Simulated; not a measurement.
## Run report: C2H4AlF, single-point calculation

- system: C2H4AlF, multiplicity 2
- method: UKS r2SCANh/cc-pVTZ

The geometry comes from this level: PBE0-D4/def2-TZVP.

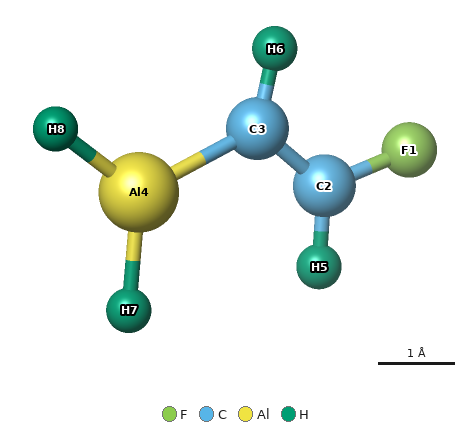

The structure (ball-and-stick view, seen at an oblique angle; atoms are numbered from 1 in the order of the input). Sticks mark near contacts. Bond lengths as drawn: Al–C 1.93 Å, Al–H 1.58 to 1.59 Å, C–C 1.33 Å, C–F 1.34 Å and C–H 1.09 Å.

## The input
```yaml
crystal:
  periodic: [false, false, false]
  atoms:
    - {symbol: F, position_ang: [-0.465612, 2.531371, 0.114000]}
    - {symbol: C, position_ang: [-0.140943, 1.282878, -0.238823]}
    - {symbol: C, position_ang: [-0.214132, 0.246559, 0.585996]}
    - {symbol: Al, position_ang: [0.291762, -1.488316, -0.083734]}
    - {symbol: H, position_ang: [0.182607, 1.251481, -1.276284]}
    - {symbol: H, position_ang: [-0.560213, 0.455943, 1.596260]}
    - {symbol: H, position_ang: [0.768774, -1.565111, -1.595499]}
    - {symbol: H, position_ang: [0.229958, -2.771905, 0.842284]}
basis:
  gaussian: {orbitals: cc-pVTZ, fitting: {mean_field: cc-pVTZ-jkfit}}
magnetization: {spin_polarized: true, initial_magnetization: 1}
hamiltonian: {xc: {name: r2SCANh}, pseudopotentials: {relativity: none}}
```

Machine: 2 threads of Arm Neoverse N1, 23 GiB of memory available, shared host.

Launched with:
```bash
dft run in.yaml --threads 2 --pin off --events-out ev --progress --plain --max-ram 4352MiB
```

## Output
```
Error: a molecule whose nuclei and cores have a total charge of 38 cannot have a net charge of 0 together with 1 unpaired electrons
```

## Outcome

- outcome: refused by the program

## What went wrong

This input holds a deliberate fault: the charge and multiplicity don't fit the number of electrons. The program refused the input: “a molecule whose nuclei and cores have a total charge of 38 cannot have a net charge of 0 together with 1 unpaired electrons”

Timing: the run behind this (8 atoms in its input) lasted 0.05 s of wall time on 2 threads of Arm Neoverse N1. The machine was shared, so the time is rough. The program was a development build.
